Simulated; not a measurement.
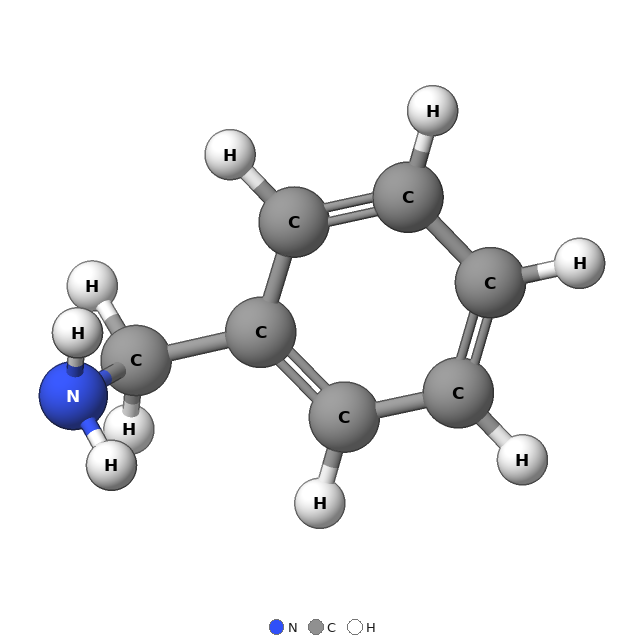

Starting geometry of the run.

Input:

```yaml
crystal:
  periodic: [false, false, false]
  atoms:
    - {symbol: N, position_ang: [2.671709, 0.065695, 0.577984]}
    - {symbol: C, position_ang: [1.677341, -0.935376, 0.206814]}
    - {symbol: C, position_ang: [0.285040, -0.400349, -0.001399]}
    - {symbol: C, position_ang: [-0.124134, 0.051993, -1.252236]}
    - {symbol: C, position_ang: [-1.381593, 0.607501, -1.432534]}
    - {symbol: C, position_ang: [-2.253556, 0.715965, -0.359212]}
    - {symbol: C, position_ang: [-1.861428, 0.260997, 0.891287]}
    - {symbol: C, position_ang: [-0.602799, -0.293515, 1.065096]}
    - {symbol: H, position_ang: [2.386112, 0.532016, 1.431502]}
    - {symbol: H, position_ang: [2.715159, 0.785425, -0.134504]}
    - {symbol: H, position_ang: [2.022199, -1.427753, -0.706899]}
    - {symbol: H, position_ang: [1.664313, -1.700566, 0.988237]}
    - {symbol: H, position_ang: [0.551566, -0.037755, -2.097830]}
    - {symbol: H, position_ang: [-1.684931, 0.951232, -2.415140]}
    - {symbol: H, position_ang: [-3.238344, 1.146887, -0.498307]}
    - {symbol: H, position_ang: [-2.541545, 0.332656, 1.732707]}
    - {symbol: H, position_ang: [-0.304210, -0.655554, 2.044634]}
basis:
  gaussian: {orbitals: "6-31G*"}
hamiltonian: {xc: {name: PBE}, dispersion: d3bjatm}
md: {timestep: 2 fs, n_steps: 30, ensemble: nvt_langevin, temperature: 300, initial_velocities: maxwell_boltzmann, friction: 0.01, seed: 76}
```

It was started with:

```sh
dft run in.yaml --threads 2 --pin off --events-out ev --progress --plain --max-ram 32768MiB --backend cpu
```

Output (its end):

```
mean field -8883.44163328 eV, -326.4604586102 hartree, gradient 1.7e-5 eV, S^2 0.000000; 1 other end points of the search recorded, 0 dependent functions left out
the calculation of the forces begins
reference -8883.44166094 eV, -326.4604596267 hartree; 29, 29 occupied and 109, 109 virtual orbitals, 1721 factors
md step    30: t =    60.00 fs  T =   255.8 K  F+E_penalty+E_count = -8883.89815499 eV  E_kin = 0.562077 eV  (52 SCF iters, 3 dispersion substeps)
Total energy: -8883.89818265 eV, -326.4772364900 hartree
Atom 0 at     2.687589     0.026778     0.381597 Å, force     0.476908     1.565809    -0.663932 eV/Å
Atom 1 at     1.712427    -1.025425     0.158039 Å, force    -0.577270    -0.496166    -0.381062 eV/Å
Atom 2 at     0.275123    -0.461537     0.018919 Å, force     0.391885    -0.593471     0.978485 eV/Å
Atom 3 at    -0.135959     0.017555    -1.226989 Å, force     0.302289     0.145996    -0.192207 eV/Å
Atom 4 at    -1.310417     0.787600    -1.300060 Å, force     0.986491    -0.897177    -1.413385 eV/Å
Atom 5 at    -2.096412     0.882288    -0.191497 Å, force    -2.348870     1.338538    -0.260481 eV/Å
Atom 6 at    -1.837227     0.259294     1.002727 Å, force     0.079670     0.566710     0.650752 eV/Å
Atom 7 at    -0.593130    -0.311205     1.151004 Å, force     0.910348    -1.135688    -0.302129 eV/Å
Atom 8 at     2.315456     0.625633     1.145459 Å, force     0.269826    -0.108115    -0.295675 eV/Å
Atom 9 at     2.695336     0.661206    -0.477024 Å, force    -0.065852    -0.713934     1.160754 eV/Å
Atom 10 at     2.028144    -1.543025    -0.801957 Å, force    -0.415838     0.123037     0.859994 eV/Å
Atom 11 at     1.824103    -1.724463     1.026998 Å, force    -0.336099     0.073029    -0.538712 eV/Å
Atom 12 at     0.517797    -0.215456    -2.094234 Å, force    -0.400704     0.340626     0.176160 eV/Å
Atom 13 at    -1.692277     1.157483    -2.253241 Å, force     0.193699     0.242620    -0.122909 eV/Å
Atom 14 at    -3.013445     1.483213    -0.286587 Å, force    -0.057140    -0.171883     0.040732 eV/Å
Atom 15 at    -2.573359     0.361684     1.803548 Å, force     0.163387    -0.182860     0.245681 eV/Å
Atom 16 at    -0.361299    -0.766506     2.116319 Å, force     0.427270    -0.097073     0.057932 eV/Å
Dipole moment:    -0.241144     0.144815    -0.048416 e Å
```

The run converged.

Timing: the run behind this (17 atoms in its input) took 82 s of wall time on 2 threads of AMD EPYC 7R13. The host was shared with other jobs. The program was a development build.
